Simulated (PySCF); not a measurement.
**Run report: P₅ (charge −1), NMR shielding calculation**

P₅, charge −1, SMILES p1pp[p-]p1, computed with GIAO PBE0/def2-TZVP NMR shielding, non-relativistic, gas phase (PySCF 2.14.0).

The geometry comes from this level: GFN2-xTB. Figures and captions count atoms from 1; the log counts them from 0 in places.

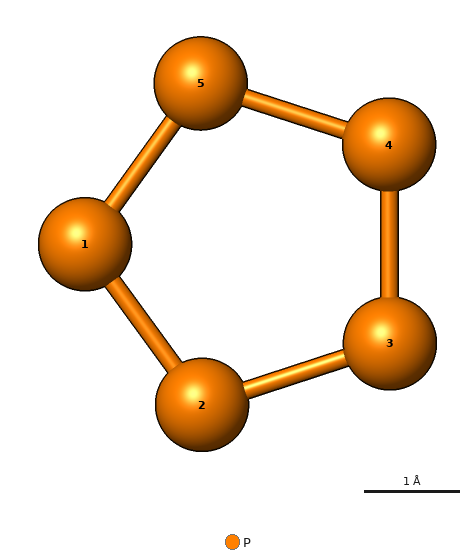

Fig. 1: The input geometry (ball-and-stick view, seen on its broad side; atoms are numbered from 1 in the order of the input).

**The input**
```
{"job": {"kind": "nmr", "xc": "PBE0", "basis": "def2-TZVP", "pop": true}, "charge": -1, "multiplicity": 1}
P      0.219393     1.756323    -0.181708
P     -1.589682     0.714911    -0.329899
P     -1.200287    -1.312861     0.009599
P      0.851417    -1.526339     0.364529
P      1.727781     0.370819     0.249154
```

The first line tells a small driver script what to run in PySCF; the rest is the geometry in Å.

Hardware: 1 CPU thread, shared host.

Run as:
```bash
OMP_NUM_THREADS=1 python <driver script> task.json out
```

**Output**
```
coarse grid: 8120 points
cycle   1  E = -1706.2904765295  dE =  5.456e-01  |g| = 2.985e-01  |ddm| = 2.482e+00
cycle   2  E = -1706.2828147765  dE =  7.662e-03  |g| = 3.286e-01  |ddm| = 8.951e-01
cycle   3  E = -1706.3184232960  dE = -3.561e-02  |g| = 5.263e-02  |ddm| = 3.561e-01
cycle   4  E = -1706.3190418591  dE = -6.186e-04  |g| = 2.641e-03  |ddm| = 4.172e-02
cycle   5  E = -1706.3190447814  dE = -2.922e-06  |g| = 1.595e-03  |ddm| = 8.451e-03
final grid: 59632 points
cycle   6  E = -1706.3191958190  dE = -1.706e-05  |g| = 5.525e-03  |ddm| = 2.016e-02
cycle   7  E = -1706.3191797443  dE =  1.607e-05  |g| = 7.804e-03  |ddm| = 1.286e-02
cycle   8  E = -1706.3191975201  dE = -1.778e-05  |g| = 3.372e-03  |ddm| = 1.112e-02
cycle   9  E = -1706.3192017458  dE = -4.226e-06  |g| = 4.055e-04  |ddm| = 3.657e-03
cycle  10  E = -1706.3192017982  dE = -5.245e-08  |g| = 3.906e-05  |ddm| = 3.735e-04
cycle  11  E = -1706.3192017985  dE = -2.638e-10  |g| = 2.670e-05  |ddm| = 6.052e-05
```

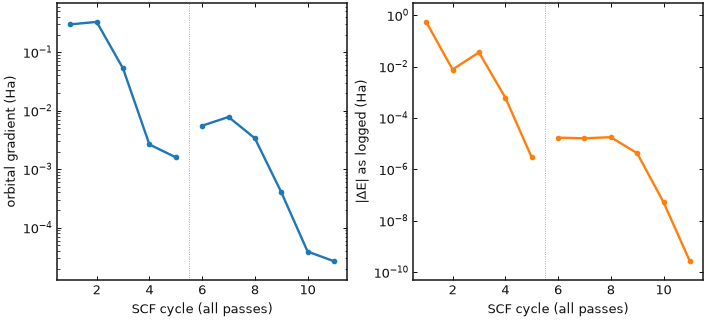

Fig. 2: Convergence of the self-consistent field: orbital gradient and size of the energy change against the SCF cycle. The dotted line marks the change from a coarse to the final integration grid. The first 5 cycles use a coarse grid, the final grid takes over at cycle 6, and the field converges after 11 cycles in all.

```
converged SCF energy = -1706.3192017985

GIAO shielding tensors (ppm)
atom      isotropic    diamagn.    paramagn.     s11        s22        s33       span
  0 P     -216.075     967.920   -1183.994   -440.828   -365.612    158.216    599.043
  1 P     -216.601     967.917   -1184.518   -443.281   -364.661    158.139    601.419
  2 P     -216.396     967.918   -1184.314   -441.860   -365.401    158.073    599.933
  3 P     -216.737     967.918   -1184.654   -442.251   -365.843    157.883    600.134
  4 P     -217.155     967.916   -1185.071   -443.823   -365.371    157.730    601.552
```

**Summary**

| quantity | value |
| --- | --- |
| outcome | converged |
| total energy | −1706.319202 hartree |
| HOMO | −2.37 eV |
| LUMO | 2.30 eV |
| isotropic shielding, P | −217.2 to −216.1 ppm |
| wall time | 14 s |
| peak memory | 0.77 GiB |

**Notes**

Settings chosen away from the usual ones: PBE0/def2-TZVP.

Hardware used: one thread of Arm Neoverse V1. The machine was shared with other jobs.
